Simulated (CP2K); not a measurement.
**SiH2F2 (SMILES F[SiH2]F) at Pade/SZV-MOLOPT-SR-GTH (core potential)**

What is the vertical electron affinity of SiH2F2 at Pade/SZV-MOLOPT-SR-GTH (core potential)? 

The calculation is run with CP2K 2026.2.

2 further runs of the same task are left out: 2 set aside as unsound or not needed.

### Step 1. The structure to begin with

SiH2F2 has 5 atoms, charge 0, and is taken as a singlet. SMILES: `F[SiH2]F`. The coordinates come from a PBE0-D4/def2-TZVP relaxation.

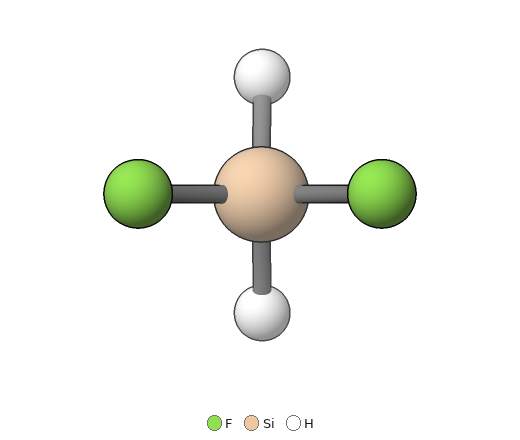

The structure, seen from a chosen angle (fluorine green, silicon light orange, hydrogen white).

### Step 2. A single-point energy at Pade/SZV-MOLOPT-SR-GTH (core potential)

File molecule.xyz:

```xyz
5

F     -1.079010     0.538200     0.980720
Si    -0.005220    -0.000540    -0.054090
F      1.247630    -0.520590     0.766910
H     -0.590470    -1.138740    -0.786300
H      0.427070     1.121680    -0.907250
```

File job.inp:

```
&global
  project_name job
  run_type ENERGY
  print_level MEDIUM
&end global

&force_eval
  method QUICKSTEP
  &dft
    basis_set_file_name BASIS_MOLOPT
    potential_file_name GTH_POTENTIALS
    &qs
      method GPW
      eps_default 1.0E-10
    &end qs
    &mgrid
      cutoff 400
      rel_cutoff 50
      ngrids 4
    &end mgrid
    &poisson
      periodic NONE
      poisson_solver WAVELET
    &end poisson
    &scf
      scf_guess ATOMIC
      eps_scf 1.0E-06
      max_scf 40
      &ot
        minimizer DIIS
        preconditioner FULL_ALL
      &end ot
      &outer_scf
        eps_scf 1.0E-06
        max_scf 10
      &end outer_scf
    &end scf
    &xc
      &xc_functional PADE
      &end xc_functional
    &end xc
    &print
      &moments
        periodic F
        reference COM
        max_moment 1
      &end moments
      &mo_cubes
        nlumo 1
        nhomo -1
        write_cube F
      &end mo_cubes
      &hirshfeld OFF
      &end hirshfeld
    &end print
  &end dft
  &subsys
    &cell
      abc 12.3 12.3 12.3
      periodic NONE
    &end cell
    &topology
      coord_file_name molecule.xyz
      coord_file_format XYZ
      &center_coordinates
      &end center_coordinates
    &end topology
    &kind F
      basis_set SZV-MOLOPT-SR-GTH-q7
      potential GTH-PADE-q7
    &end kind
    &kind Si
      basis_set SZV-MOLOPT-SR-GTH-q4
      potential GTH-PADE-q4
    &end kind
    &kind H
      basis_set SZV-MOLOPT-SR-GTH-q1
      potential GTH-PADE-q1
    &end kind
  &end subsys
&end force_eval
```

On the command line:

```sh
OMP_NUM_THREADS=1 cp2k.psmp job.inp > job.out
```

What it wrote:

```text
CP2K| version string:                                       CP2K version 2026.2
[...]
 GLOBAL| Method name                                                        CP2K
[...]
 GLOBAL| Run type                                                         ENERGY
[...]
 DFT| Spin restricted Kohn-Sham (RKS) calculation                            RKS
 DFT| Multiplicity                                                             1
[...]
 DFT| Charge                                                                   0
[...]
 FUNCTIONAL| PADE:
 QS| Method:                                                                 GPW
[...]
 QS| Density cutoff [a.u.]:                                                200.0
[...]
 QS| Relative density cutoff [a.u.]:                                        25.0
[...]
                             - Atoms:                                          5
[...]
                             - Spherical basis functions:                     14
[...]
 Number of electrons:                                                         20
[...]
     1 OT DIIS     0.15E+00    1.7     0.20689773       -52.9430455879 -5.29E+01
[...]
    12 OT DIIS     0.15E+00    1.2     0.00000035       -53.3987856305 -1.54E-11
  *** SCF run converged in    12 steps ***
[...]
  Overlap energy of the core charge distribution:               0.00000004336901
  Self energy of the core charge distribution:               -139.58773280403068
  Core Hamiltonian energy:                                     40.37383449959107
  Hartree energy:                                              56.98923511172783
  Exchange-correlation energy:                                -11.17412248120240
  Total energy:                                               -53.39878563054518
[...]
                     Mulliken Population Analysis
 #  Atom  Element  Kind  Atomic population                           Net charge
       1     F        1          7.503278                             -0.503278
       2     Si       2          3.118855                              0.881145
       3     F        1          7.503328                             -0.503328
       4     H        3          0.937270                              0.062730
       5     H        3          0.937269                              0.062731
 # Total charge                             20.000000                 -0.000000
[...]
  Dipole moment [Debye]
    X= -0.2426388E+00 Y= -0.2509839E-01 Z= -0.2512840E+01  Total=      2.5246526
[...]
 HOMO - LUMO gap [eV] :    9.484193
 ENERGY| Total FORCE_EVAL ( QS ) energy [hartree]            -53.398785630545177
[...]
```

Run time: 17 s. Hardware: 1 thread of Arm Neoverse V2, shared host; peak memory 1.1 GiB.

### Step 3. The doublet anion at the same level

File molecule.inp:

```
&FORCE_EVAL
    METHOD QS
    &DFT
        BASIS_SET_FILE_NAME BASIS_MOLOPT
        POTENTIAL_FILE_NAME GTH_POTENTIALS
        CHARGE -1
        MULTIPLICITY 2
        UNRESTRICTED_KOHN_SHAM T
        &QS
            METHOD GPW
            EPS_DEFAULT 1.0E-10
        &END QS
        &MGRID
            CUTOFF 400
            REL_CUTOFF 50
            NGRIDS 4
        &END MGRID
        &POISSON
            PERIODIC NONE
            POISSON_SOLVER WAVELET
        &END POISSON
        &SCF
            SCF_GUESS ATOMIC
            EPS_SCF 1.0E-06
            MAX_SCF 40
            &OT ON
                MINIMIZER DIIS
                PRECONDITIONER FULL_ALL
            &END OT
            &OUTER_SCF
                EPS_SCF 1.0E-06
                MAX_SCF 8
            &END OUTER_SCF
        &END SCF
        &XC
            &XC_FUNCTIONAL PADE
            &END XC_FUNCTIONAL
        &END XC
        &PRINT
            &MOMENTS
                PERIODIC F
                REFERENCE COM
                MAX_MOMENT 1
            &END MOMENTS
            &MO_CUBES
                NLUMO 5
                NHOMO -1
                WRITE_CUBE F
            &END MO_CUBES
            &HIRSHFELD OFF
            &END HIRSHFELD
        &END PRINT
    &END DFT
    &SUBSYS
        &CELL
            ABC [angstrom] 12.3 12.3 12.3
            PERIODIC NONE
        &END CELL
        &COORD
            F     -1.079010     0.538200     0.980720
            Si    -0.005220    -0.000540    -0.054090
            F      1.247630    -0.520590     0.766910
            H     -0.590470    -1.138740    -0.786300
            H      0.427070     1.121680    -0.907250
        &END COORD
        &TOPOLOGY
            &CENTER_COORDINATES
            &END CENTER_COORDINATES
        &END TOPOLOGY
        &KIND F
            BASIS_SET SZV-MOLOPT-SR-GTH-q7
            POTENTIAL GTH-PADE-q7
        &END KIND
        &KIND Si
            BASIS_SET SZV-MOLOPT-SR-GTH-q4
            POTENTIAL GTH-PADE-q4
        &END KIND
        &KIND H
            BASIS_SET SZV-MOLOPT-SR-GTH-q1
            POTENTIAL GTH-PADE-q1
        &END KIND
    &END SUBSYS
&END FORCE_EVAL

&GLOBAL
    PROJECT molecule
    RUN_TYPE ENERGY
    PRINT_LEVEL MEDIUM
&END GLOBAL
```

On the command line:

```sh
OMP_NUM_THREADS=1 cp2k.psmp -i molecule.inp > molecule.out 2>&1
```

What it wrote:

```text
CP2K| version string:                                       CP2K version 2026.2
[...]
 GLOBAL| Method name                                                        CP2K
[...]
 GLOBAL| Run type                                                         ENERGY
[...]
 DFT| Spin unrestricted (spin-polarized) Kohn-Sham calculation               UKS
 DFT| Multiplicity                                                             2
[...]
 DFT| Charge                                                                  -1
[...]
 FUNCTIONAL| PADE:
 QS| Method:                                                                 GPW
[...]
 QS| Density cutoff [a.u.]:                                                200.0
[...]
 QS| Relative density cutoff [a.u.]:                                        25.0
[...]
                             - Atoms:                                          5
[...]
                             - Spherical basis functions:                     14
[...]
 Number of electrons:                                                         11
[...]
     1 OT DIIS     0.15E+00    2.1     0.09017002       -52.7925519582 -5.28E+01
[...]
    16 OT DIIS     0.15E+00    1.8     0.00000061       -53.1717378280 -1.20E-10
  *** SCF run converged in    16 steps ***
[...]
  Overlap energy of the core charge distribution:               0.00000004336901
  Self energy of the core charge distribution:               -139.58773280403068
  Core Hamiltonian energy:                                     42.07266369042237
  Hartree energy:                                              56.01823088154021
  Exchange-correlation energy:                                -11.67489963931573
  Total energy:                                               -53.17173782801482
[...]
                     Mulliken Population Analysis
 #  Atom  Element  Kind  Atomic population (alpha,beta) Net charge  Spin moment
       1     F        1         3.826942     3.733821    -0.560763     0.093121
       2     Si       2         2.343881     1.476580     0.179539     0.867301
       3     F        1         3.826950     3.733838    -0.560788     0.093112
       4     H        3         0.501114     0.527881    -0.028995    -0.026767
       5     H        3         0.501113     0.527880    -0.028993    -0.026767
 # Total charge and spin       11.000000    10.000000    -1.000000     1.000000
[...]
  Dipole moment [Debye]
    X=  0.7672333E-02 Y=  0.1066393E-02 Z=  0.8287170E-01  Total=      0.0832329
[...]
 HOMO - LUMO gap [eV] :   10.308271
 ENERGY| Total FORCE_EVAL ( QS ) energy [hartree]            -53.171737828014820
[...]
```

It took 32 s on 1 thread of Arm Neoverse V2, shared host; peak memory 1.2 GiB.

### Step 4. Summary of results

Level: Pade/SZV-MOLOPT-SR-GTH (core potential).

| quantity | value |
| --- | --- |
| singlet SiH2F2: total energy | -53.39879 Eh |
| singlet SiH2F2: dipole moment | 2.52 D |
| singlet SiH2F2: HOMO energy | -7.68 eV |
| singlet SiH2F2: LUMO energy | 1.81 eV |
| singlet SiH2F2: HOMO–LUMO gap | 9.48 eV |
| doublet anion: total energy | -53.17174 Eh |
| doublet anion: HOMO energy (highest over α and β) | 10.62 eV |
| doublet anion: LUMO energy (lowest over α and β) | 11.06 eV |
| doublet anion: ⟨S²⟩ | 0.751 |
| vertical electron affinity (to the doublet anion) | -6.178 eV |

The anion lies 6.18 eV (596 kJ/mol) above the neutral: the electron isn't bound at this level, and such a value depends on the basis. Without diffuse functions anions come out too high. In a minimal basis such a difference can be off by several eV, whatever the method. The HOMO (doublet anion) lies at positive energy, 10.62 eV; only total energies tell whether the electron is bound.
